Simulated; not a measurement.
# YbPb: a line through an energy map

One line of a two-coordinate grid on YbPb (P4/mmm, No. 123; 2 atoms in the cell): amplitude of mode 4 (77 cm⁻¹) is varied, at strain +e along z and -e/2 along x and y = −4.67 %.

Computed with an electronic-structure code (DFT PBEsol, scalar-relativistic, plane waves, PAW, unless a step's input says otherwise).

10 further runs of the same task are left out: 1 that didn't finish, 9 set aside as unsound or not needed.

### 1 The structure to begin with

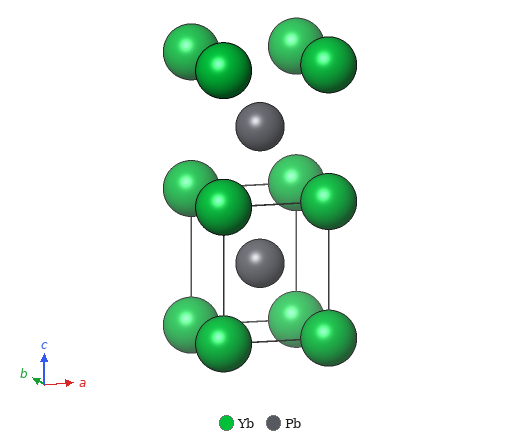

Start, viewed slightly off an axis; ytterbium green, lead dark grey. 1×1×2 cells are drawn. Atoms on the faces are drawn again on the opposite ones.

Structure file:

```cif
data_structure
_symmetry_space_group_name_H-M 'P 1'
_symmetry_Int_Tables_number 1
_cell_length_a 3.5143
_cell_length_b 3.5143
_cell_length_c 4.4380
_cell_angle_alpha 90.000
_cell_angle_beta 90.000
_cell_angle_gamma 90.000
_cell_volume 54.81
loop_
_atom_site_label
_atom_site_type_symbol
_atom_site_fract_x
_atom_site_fract_y
_atom_site_fract_z
_atom_site_occupancy
Yb1 Yb 0.00000 0.00000 0.00000 1
Pb1 Pb 0.50000 0.50000 0.50000 1
```

It is the result of an earlier relaxation at this level (volume 27.41 Å³/atom; gap on the mesh: none (metal)).

### 2 Plan of the line

The energy is mapped over a normal mode and a strain (zone-centre modes of the cell shown) (x along [1 0 0], y along [0 1 0], z along [0 0 1] of the conventional cell).

First coordinate, amplitude of mode 4 (77 cm⁻¹), largest displacement in the unstrained cell: 11 values from −0.208 Å. Second coordinate, strain +e along z and -e/2 along x and y: 7 values from −7.00 %.

Nothing else is relaxed (the pattern is fixed in fractional coordinates). Energies count from the relaxed high-symmetry cell. Points are written as (first, second).

The modes come from a phonon run on the reference cell, made beforehand.

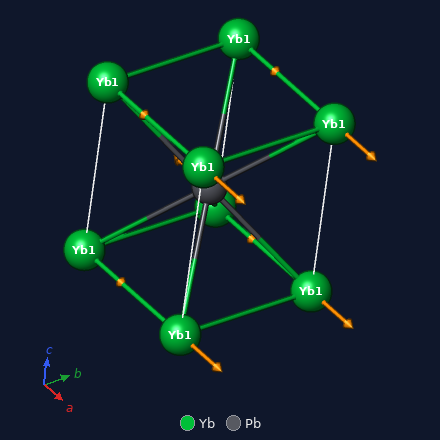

The reference structure; orange arrows give the pattern of the mode.

The patterns, per unit of each coordinate (Å):

| atom | x1 | y1 | z1 |
| --- | --- | --- | --- |
| Yb1 | 1.000 | 0.000 | 0.000 |
| Pb2 | -0.835 | 0.000 | 0.000 |

### 3 The run at (−0.208 Å, −4.67 %)

Input file input.yaml:

```yaml
crystal:
  lattice:
    - [3.5963650887, 0.0, 0.0]
    - [0.0, 3.5963650887, 0.0]
    - [0.0, 0.0, 4.2307440404]
  atoms:
    - { symbol: Yb, position: [-0.0591866495, 0.0, 0.0] }
    - { symbol: Pb, position: [0.5494315642, 0.5, 0.5] }
basis:
  ecutwfc: 420
kpoints:
  mp_grid: { grid: [12, 12, 10] }
hamiltonian:
  xc: pbesol
scf:
  occupations: { method: gaussian, width: 0.15 }
output:
  forces: true
  stress: true
  eigenvalues: true
```

On the command line:

```sh
$ dft run input.yaml --threads 2 --pin off --max-ram 5120MiB --backend cpu --events-out ev --progress --plain --runs-dir out
```

Log, cut to the lines that bear on the results:

```text
Warning: RAYON_NUM_THREADS=2 ignored (pool sized by the plan → 2); use --threads N
[...]
Pseudopotentials: kind: paw
Pseudopotential: Yb, paw, valence charge 24, recommended cutoff 420 eV (normal), Yb.paw
Pseudopotential: Pb, paw, valence charge 14, recommended cutoff 420 eV (normal), Pb.paw
Functional definition: PBEsol
[...]
Crystal: 2 atoms, lattice volume = 54.720 Å³
Basis set: ecut = 420 eV, 1063 PW (Γ), exchange–correlation on 50×50×60 points (8 copies of the dense FFT grid, shifted against one another)
Bands: 23, of which v1, the nominal top of the filled ones, is band 19 counted from 1 (18 counted from 0)
Symmetry: 4 space group operations
Space group: Pmm2 (ITA 25), of the structure as read, at distance tolerance 3.8e-5 Å
k-points: 294 of 1440 (time reversal used)
[...]
SCF iter   1: F=—  HF=-25432.338752 eV  |F-HF|=—  |Δ(HF+E_count)|=         —  Δρ=3.83e-3  dr2=7.43e-3  ethr=1.77e-3  ⟨swp⟩=5.6  Hψ=30219  notcnv=0
[...]
SCF iter   8: F=-25432.334560 eV  HF=-25432.334560 eV  |F-HF|=5.37e-9  |Δ(HF+E_count)|=   8.03e-8  Δρ=3.37e-6  dr2=3.92e-9  ethr=1.33e-10  ⟨swp⟩=6.3  Hψ=33400  notcnv=0
[...]
SCF converged after 8 iterations
Free energy (F): -25432.334560 eV
[...]
E sigma→0 (E₀):  -25432.326747 eV
Entropy (-TS):   -0.015625 eV (-7.813 meV/atom)
Fermi energy:    13.257593 eV
[...]
--- Forces (eV/Å), atoms counted from 1 ---
  atom   1  Yb     0.88368985     0.00000000     0.00000000
  atom   2  Pb    -0.88369106     0.00000000     0.00000000
[...]
--- Stress (GPa, compression-positive) ---
       -0.056854       0.000000       0.000000
        0.000000       1.619754       0.000000
        0.000000       0.000000       3.711963
  P = ⅓ Tr σ = 1.7583 GPa (17.583 kbar)
--- Band table (eV; the first three rows and the last of 294) ---
  k-point 0: bands = ["-38.3156", "-10.7038", "-10.5933", "-10.5875", "-3.5366", "-3.4166", "-3.3597", "-3.3303", "-3.3290", "2.7542", "12.5661", "12.7638", "12.7689", "12.7770", "12.8087", "12.8096", "12.8152", "13.0795", "13.7406", "13.7638", "16.2529", "16.6580", "17.3507"]
[...]
```

Wall time 21 s (2 threads of Arm Neoverse V2, shared host); peak memory 0.61 GiB.

On the map this point reads 187 meV.

### 4 The run at (−0.125 Å, −4.67 %)

input.yaml: that of step 3 with these lines changed.

```diff
@@ -6,4 +6,4 @@
   atoms:
-    - { symbol: Yb, position: [-0.0591866495, 0.0, 0.0] }
-    - { symbol: Pb, position: [0.5494315642, 0.5, 0.5] }
+    - { symbol: Yb, position: [-0.0355119897, 0.0, 0.0] }
+    - { symbol: Pb, position: [0.5296589385, 0.5, 0.5] }
 basis:
```

On the command line:

```sh
$ dft run input.yaml --threads 2 --pin off --max-ram 5120MiB --backend cpu --events-out ev --progress --plain --runs-dir out
```

Log, cut to the lines that bear on the results:

```text
Warning: RAYON_NUM_THREADS=2 ignored (pool sized by the plan → 2); use --threads N
[...]
[... 4 set-up lines as earlier in the session ...]
[...]
Crystal: 2 atoms, lattice volume = 54.720 Å³
Basis set: ecut = 420 eV, 1063 PW (Γ), exchange–correlation on 50×50×60 points (8 copies of the dense FFT grid, shifted against one another)
Bands: 23, of which v1, the nominal top of the filled ones, is band 19 counted from 1 (18 counted from 0)
[... 2 set-up lines as earlier in the session ...]
k-points: 294 of 1440 (time reversal used)
[...]
SCF iter   1: F=—  HF=-25432.451150 eV  |F-HF|=—  |Δ(HF+E_count)|=         —  Δρ=4.58e-3  dr2=1.19e-2  ethr=1.77e-3  ⟨swp⟩=5.7  Hψ=30211  notcnv=0
[...]
SCF iter   8: F=-25432.446134 eV  HF=-25432.446134 eV  |F-HF|=7.16e-9  |Δ(HF+E_count)|=   3.57e-8  Δρ=2.55e-6  dr2=3.17e-9  ethr=6.80e-11  ⟨swp⟩=5.9  Hψ=31475  notcnv=0
[...]
SCF converged after 8 iterations
Free energy (F): -25432.446134 eV
[...]
E sigma→0 (E₀):  -25432.438181 eV
Entropy (-TS):   -0.015907 eV (-7.953 meV/atom)
Fermi energy:    13.279902 eV
[...]
--- Forces (eV/Å), atoms counted from 1 ---
  atom   1  Yb     0.54086660     0.00000000     0.00000000
  atom   2  Pb    -0.54086604     0.00000000     0.00000000
[...]
--- Stress (GPa, compression-positive) ---
       -0.146455       0.000000       0.000000
        0.000000       0.470451       0.000000
        0.000000       0.000000       2.018833
  P = ⅓ Tr σ = 0.7809 GPa (7.809 kbar)
--- Band table (eV; the first three rows and the last of 294) ---
  k-point 0: bands = ["-38.2991", "-10.6750", "-10.5739", "-10.5719", "-3.5052", "-3.3810", "-3.3140", "-3.3034", "-3.3006", "2.7752", "12.5941", "12.7948", "12.8078", "12.8128", "12.8350", "12.8355", "12.8414", "13.1720", "13.7874", "13.8888", "16.2848", "16.5267", "17.0044"]
[...]
```

Run time: 21 s. Hardware: 2 threads of Arm Neoverse V2, shared host; peak memory 0.61 GiB.

That is 75 meV from the zero.

### 5 The run at (−0.083 Å, −4.67 %)

input.yaml: that of step 4 with these lines changed.

```diff
@@ -6,4 +6,4 @@
   atoms:
-    - { symbol: Yb, position: [-0.0355119897, 0.0, 0.0] }
-    - { symbol: Pb, position: [0.5296589385, 0.5, 0.5] }
+    - { symbol: Yb, position: [-0.0236746598, 0.0, 0.0] }
+    - { symbol: Pb, position: [0.5197726257, 0.5, 0.5] }
 basis:
```

On the command line:

```sh
$ dft run input.yaml --threads 2 --pin off --max-ram 5120MiB --backend cpu --events-out ev --progress --plain --runs-dir out
```

Log, cut to the lines that bear on the results:

```text
Warning: RAYON_NUM_THREADS=2 ignored (pool sized by the plan → 2); use --threads N
[...]
[... 4 set-up lines as earlier in the session ...]
[...]
Crystal: 2 atoms, lattice volume = 54.720 Å³
Basis set: ecut = 420 eV, 1063 PW (Γ), exchange–correlation on 50×50×60 points (8 copies of the dense FFT grid, shifted against one another)
Bands: 23, of which v1, the nominal top of the filled ones, is band 19 counted from 1 (18 counted from 0)
[... 2 set-up lines as earlier in the session ...]
k-points: 294 of 1440 (time reversal used)
[...]
SCF iter   1: F=—  HF=-25432.486792 eV  |F-HF|=—  |Δ(HF+E_count)|=         —  Δρ=4.90e-3  dr2=1.38e-2  ethr=1.77e-3  ⟨swp⟩=5.7  Hψ=30154  notcnv=0
[...]
SCF iter   8: F=-25432.481448 eV  HF=-25432.481448 eV  |F-HF|=6.11e-9  |Δ(HF+E_count)|=   3.37e-8  Δρ=2.56e-6  dr2=3.68e-9  ethr=7.52e-11  ⟨swp⟩=5.8  Hψ=30586  notcnv=0
[...]
SCF converged after 8 iterations
Free energy (F): -25432.481448 eV
[...]
E sigma→0 (E₀):  -25432.473388 eV
Entropy (-TS):   -0.016119 eV (-8.059 meV/atom)
Fermi energy:    13.286605 eV
[...]
--- Forces (eV/Å), atoms counted from 1 ---
  atom   1  Yb     0.36258099     0.00000000     0.00000000
  atom   2  Pb    -0.36258092     0.00000000     0.00000000
[...]
--- Stress (GPa, compression-positive) ---
       -0.164330       0.000000       0.000000
        0.000000       0.112465       0.000000
        0.000000       0.000000       1.471669
  P = ⅓ Tr σ = 0.4733 GPa (4.733 kbar)
--- Band table (eV; the first three rows and the last of 294) ---
  k-point 0: bands = ["-38.2939", "-10.6658", "-10.5678", "-10.5669", "-3.4949", "-3.3693", "-3.2992", "-3.2945", "-3.2911", "2.7819", "12.6027", "12.8034", "12.8207", "12.8229", "12.8443", "12.8446", "12.8497", "13.2000", "13.7961", "13.9593", "16.2965", "16.4211", "16.9379"]
[...]
```

Wall time 21 s (2 threads of Arm Neoverse V2, shared host); peak memory 0.61 GiB.

On the map this point reads 40 meV.

### 6 Grid point (−0.042 Å, −4.67 %)

input.yaml: that of step 5 with these lines changed.

```diff
@@ -6,4 +6,4 @@
   atoms:
-    - { symbol: Yb, position: [-0.0236746598, 0.0, 0.0] }
-    - { symbol: Pb, position: [0.5197726257, 0.5, 0.5] }
+    - { symbol: Yb, position: [-0.0118373299, 0.0, 0.0] }
+    - { symbol: Pb, position: [0.5098863128, 0.5, 0.5] }
 basis:
```

On the command line:

```sh
$ dft run input.yaml --threads 2 --pin off --max-ram 5120MiB --backend cpu --events-out ev --progress --plain --runs-dir out
```

Log, cut to the lines that bear on the results:

```text
Warning: RAYON_NUM_THREADS=2 ignored (pool sized by the plan → 2); use --threads N
[...]
[... 4 set-up lines as earlier in the session ...]
[...]
Crystal: 2 atoms, lattice volume = 54.720 Å³
Basis set: ecut = 420 eV, 1063 PW (Γ), exchange–correlation on 50×50×60 points (8 copies of the dense FFT grid, shifted against one another)
Bands: 23, of which v1, the nominal top of the filled ones, is band 19 counted from 1 (18 counted from 0)
[... 2 set-up lines as earlier in the session ...]
k-points: 294 of 1440 (time reversal used)
[...]
SCF iter   1: F=—  HF=-25432.508439 eV  |F-HF|=—  |Δ(HF+E_count)|=         —  Δρ=5.12e-3  dr2=1.52e-2  ethr=1.77e-3  ⟨swp⟩=5.6  Hψ=29837  notcnv=0
[...]
SCF iter   8: F=-25432.502724 eV  HF=-25432.502724 eV  |F-HF|=6.04e-9  |Δ(HF+E_count)|=   3.36e-8  Δρ=2.36e-6  dr2=3.65e-9  ethr=7.08e-11  ⟨swp⟩=5.7  Hψ=30797  notcnv=0
[...]
SCF converged after 8 iterations
Free energy (F): -25432.502724 eV
[...]
E sigma→0 (E₀):  -25432.494579 eV
Entropy (-TS):   -0.016289 eV (-8.145 meV/atom)
Fermi energy:    13.290419 eV
[...]
--- Forces (eV/Å), atoms counted from 1 ---
  atom   1  Yb     0.18180587     0.00000000     0.00000000
  atom   2  Pb    -0.18180575     0.00000000     0.00000000
[...]
--- Stress (GPa, compression-positive) ---
       -0.172638       0.000000       0.000000
        0.000000      -0.103068       0.000000
        0.000000       0.000000       1.140120
  P = ⅓ Tr σ = 0.2881 GPa (2.881 kbar)
--- Band table (eV; the first three rows and the last of 294) ---
  k-point 0: bands = ["-38.2909", "-10.6603", "-10.5642", "-10.5640", "-3.4885", "-3.3622", "-3.2902", "-3.2890", "-3.2853", "2.7859", "12.6078", "12.8087", "12.8280", "12.8286", "12.8502", "12.8503", "12.8546", "13.2163", "13.8017", "14.0100", "16.3040", "16.3376", "16.9103"]
[...]
```

Wall time 21 s (2 threads of Arm Neoverse V2, shared host); peak memory 0.62 GiB.

Energy on the map's scale: 19 meV.

### 7 Point (0.000 Å, −4.67 %)

input.yaml: that of step 6 with these lines changed.

```diff
@@ -6,4 +6,4 @@
   atoms:
-    - { symbol: Yb, position: [-0.0118373299, 0.0, 0.0] }
-    - { symbol: Pb, position: [0.5098863128, 0.5, 0.5] }
+    - { symbol: Yb, position: [0.0, 0.0, 0.0] }
+    - { symbol: Pb, position: [0.5, 0.5, 0.5] }
 basis:
```

On the command line:

```sh
$ dft run input.yaml --threads 2 --pin off --max-ram 5120MiB --backend cpu --events-out ev --progress --plain --runs-dir out
```

Log, cut to the lines that bear on the results:

```text
Warning: RAYON_NUM_THREADS=2 ignored (pool sized by the plan → 2); use --threads N
[...]
[... 4 set-up lines as earlier in the session ...]
[...]
Crystal: 2 atoms, lattice volume = 54.720 Å³
Basis set: ecut = 420 eV, 1063 PW (Γ), exchange–correlation on 50×50×60 points (8 copies of the dense FFT grid, shifted against one another)
Bands: 23, of which v1, the nominal top of the filled ones, is band 19 counted from 1 (18 counted from 0)
Symmetry: 16 space group operations
Space group: P4/mmm (ITA 123), of the structure as read, at distance tolerance 3.8e-5 Å
k-points: 168 of 1440
[...]
SCF iter   1: F=—  HF=-25432.515665 eV  |F-HF|=—  |Δ(HF+E_count)|=         —  Δρ=5.20e-3  dr2=1.57e-2  ethr=1.77e-3  ⟨swp⟩=5.6  Hψ=16890  notcnv=0
[...]
SCF iter   8: F=-25432.509829 eV  HF=-25432.509829 eV  |F-HF|=5.57e-9  |Δ(HF+E_count)|=   3.43e-8  Δρ=2.34e-6  dr2=3.63e-9  ethr=7.56e-11  ⟨swp⟩=5.7  Hψ=17733  notcnv=0
[...]
SCF converged after 8 iterations
Free energy (F): -25432.509829 eV
[...]
E sigma→0 (E₀):  -25432.501651 eV
Entropy (-TS):   -0.016356 eV (-8.178 meV/atom)
Fermi energy:    13.291651 eV
[...]
--- Forces (eV/Å), atoms counted from 1 ---
  atom   1  Yb    -0.00000000     0.00000000     0.00000000
  atom   2  Pb     0.00000000     0.00000000     0.00000000
[...]
--- Stress (GPa, compression-positive) ---
       -0.175073       0.000000       0.000000
        0.000000      -0.175073       0.000000
        0.000000       0.000000       1.029184
  P = ⅓ Tr σ = 0.2263 GPa (2.263 kbar)
--- Band table (eV; the first three rows and the last of 168) ---
  k-point 0: bands = ["-38.2898", "-10.6584", "-10.5630", "-10.5630", "-3.4864", "-3.3598", "-3.2872", "-3.2872", "-3.2833", "2.7873", "12.6095", "12.8104", "12.8304", "12.8304", "12.8522", "12.8522", "12.8562", "13.2216", "13.8036", "14.0286", "16.3065", "16.3065", "16.9029"]
[...]
```

Wall time 6.6 s (2 threads of Arm Neoverse V2, shared host); peak memory 0.46 GiB.

On the map this point reads 12 meV.

### 8 Results

| amplitude of mode 4 (77 cm⁻¹), largest displacement in the unstrained cell (Å) | step | energy (meV) | slope (meV per Å) | pressure (GPa) | largest force on an atom (eV/Å) |
| --- | --- | --- | --- | --- | --- |
| −0.208 | 3 | 187 | −1660 | 1.76 | 0.88 |
| −0.166 | – | 125 | −1343 | 1.21 | 0.71 |
| −0.125 | 4 | 75 | −1016 | 0.78 | 0.54 |
| −0.083 | 5 | 40 | −681 | 0.47 | 0.36 |
| −0.042 | 6 | 19 | −341 | 0.29 | 0.18 |
| 0.000 | 7 | 12 | 0 | 0.23 | 0.00 |
| 0.042 | – | 19 | 341 | 0.29 | 0.18 |
| 0.083 | – | 40 | 681 | 0.47 | 0.36 |
| 0.125 | – | 75 | 1016 | 0.78 | 0.54 |
| 0.166 | – | 125 | 1343 | 1.21 | 0.71 |
| 0.208 | – | 187 | 1660 | 1.76 | 0.88 |

Energies count from the relaxed high-symmetry cell. Rows without a step come from runs not printed here or follow by symmetry. Slopes come from the forces (and the stress, where the cell changes), not from differences of energies.

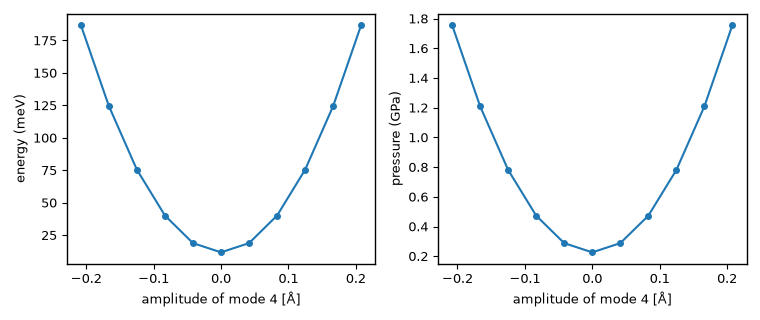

Energy and pressure along the line.

In words: Along the line the energy is lowest at 0.000 Å, 12 meV from the zero. A fit to energies and slopes at the lowest point and its two neighbours puts the minimum at 0.0000 Å, with a curvature of about 8200 meV per Å². The highest point computed, at −0.208 Å, lies 175 meV above the lowest. This is one cut through a surface in two coordinates; the map's lowest point lies off it. A rigid map gives upper bounds: relaxing the other coordinates can only lower a point. The runs treat Pb, Yb without spin-orbit coupling.
